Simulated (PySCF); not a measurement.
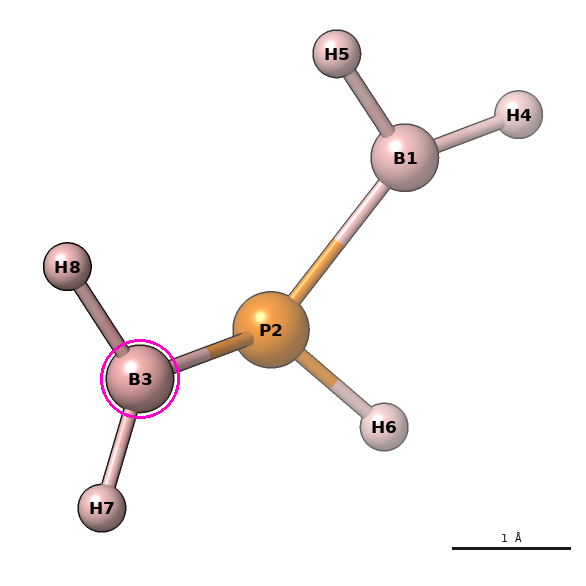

Orthographic view. Atoms fade into the background with distance from the viewer. Geometry: a frame of a GFN2-xTB molecular-dynamics simulation, not a minimum.

Name the neighbours of the circled atom.

Answer. The circled atom is B3; it is bonded to P2, H7, H8.

What is the shortest path along bonds from the circled atom to H4?

Answer. B3–P2–B1–H4, 3 bonds; through space the two are 4.41 Å apart.

Of P2 and B3, which is nearer the viewer?

Answer. B3; the bond to P2 points away from the viewer, so it looks shorter than its 1.85 Å.

Which two atoms are farthest apart in space?

Answer. H4 and H7, 5.31 Å.

Time and hardware: the PBE0/pcSseg-1 NMR shielding run behind this (8 atoms in its input) needed 7.3 s (wall time) on one thread (processor not recorded).
